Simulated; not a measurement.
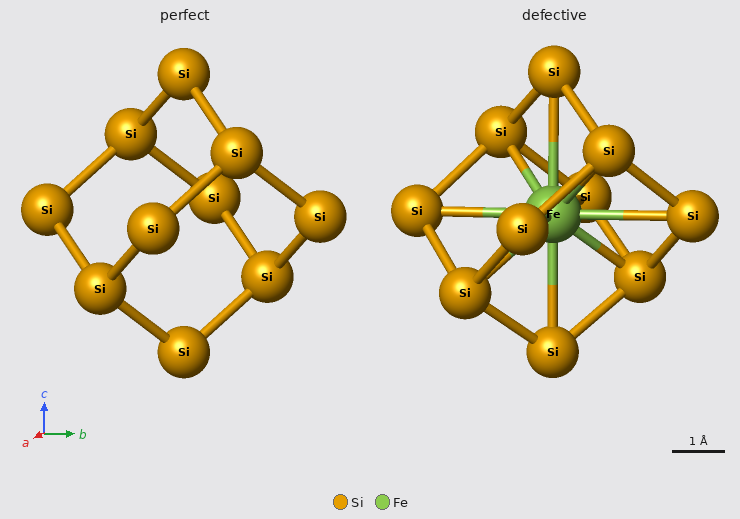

Left: perfect Si. Right: the same region with one point defect, after relaxing the atoms in a supercell of 64 sites. The picture is a ball-and-stick view of the atoms within 3.3 Å of one point, seen slightly off an axis.

Method: DFT, HSE06, PAW, plane waves. (plane-wave cutoff 420 eV; k-point mesh 1 × 1 × 1; mesh shifted by (0.25, 0.25, 0.25); collinear spin) Fermi-Dirac smearing of 0.01 eV. A uniform background neutralises the charged cell. The axes drawn are those of the host's conventional cell.

Question: What kind of defect was made?

Answer: An extra iron atom is put between the host's atoms (an interstitial).

The charge state of the cell is +1.

Question: How does the lattice respond?

Answer: The Fe atom starts with 10 Si at 2.35 to 2.72 Å around its place and ends with 10 Si at 2.40 to 2.80 Å. Of the host's atoms, a silicon atom moves furthest from its site, by 0.15 Å.

Limits of the set-up: the cell is charged, on a uniform background, and energies carry no finite-size correction.

Time and hardware: a run of the HSE06 relaxation behind this (65 atoms in its input) took 1.7 min of wall time on one NVIDIA H100 GPU, with 2 threads of AMD EPYC 7R13. The machine was shared with other jobs. The program was a development build.
